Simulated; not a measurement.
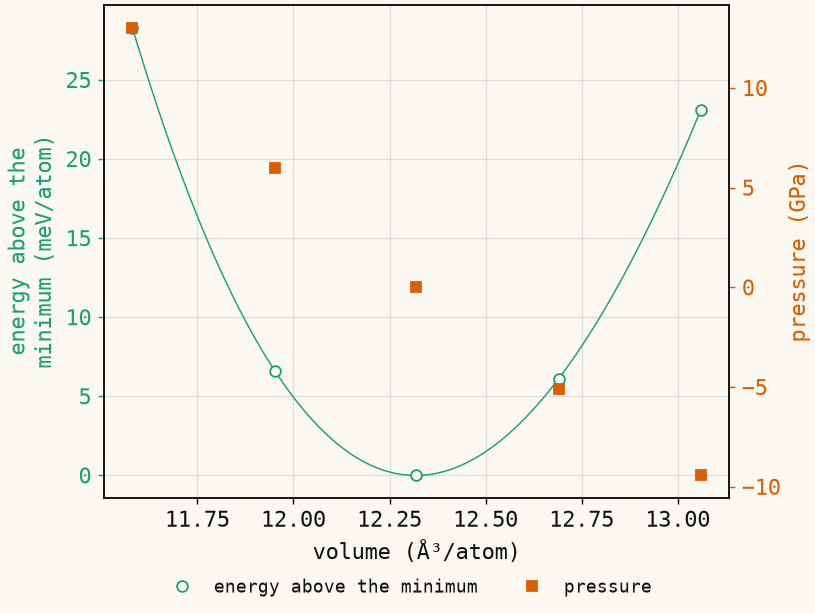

The plot gives the computed energy above the minimum and pressure against volume for Al₃Co₂Ru, space group P4/mmm (No. 123) (cell built by us, not taken from a database).

Cell as given: a = 2.914 Å, b = 2.914 Å, c = 8.706 Å, α = 90.00°, β = 90.00°, γ = 90.00°; 6 atoms.

Computed with an electronic-structure code: third-order Birch-Murnaghan fit to density functional energies at scaled volumes of the given relaxed cell, shape and atoms relaxed at each volume; energies count from the fitted minimum; plane waves with PAW datasets, Γ-centred k mesh. Level: PBE, no spin polarisation.

wave cutoff 420 eV; k mesh 12×12×6; occupations Gaussian; smearing width 0.1 eV.

Q: What equilibrium volume and bulk modulus follow from the curve?

A: A third-order Birch–Murnaghan fit gives V0 = 12.32 Å³/atom, B0 = 184 GPa and B′ = 4.4.

Q: What does the pressure do across the range?

A: It falls from 13.02 GPa at volume 11.581 Å³/atom to −9.44 GPa at 13.060 Å³/atom, and changes sign near 12.32 Å³/atom.

Note: no spin polarisation, a magnetic state may lie lower.

The computed values:

| volume (Å³/atom) | energy above the minimum (meV/atom) | pressure (GPa) |
| --- | --- | --- |
| 11.581 | 28.3 | 13.02 |
| 11.951 | 6.6 | 5.98 |
| 12.320 | 0.0 | −0.01 |
| 12.690 | 6.1 | −5.11 |
| 13.060 | 23.1 | −9.44 |

Wall times with 6 atoms in the input, where recorded: PBE fixed-volume relaxation (4 runs), 60 to 74 s each; PBE cell relaxation, 89 s. They ran on one thread of Intel Xeon at 2.7 GHz. Launch command: `dft run input.yaml --threads 1 --pin off --max-ram 2560MiB --backend cpu --events-out ev --progress --plain --runs-dir out`. Each time covers all that its run computed. The hosts were shared, so the times are rough. The program was a development build.
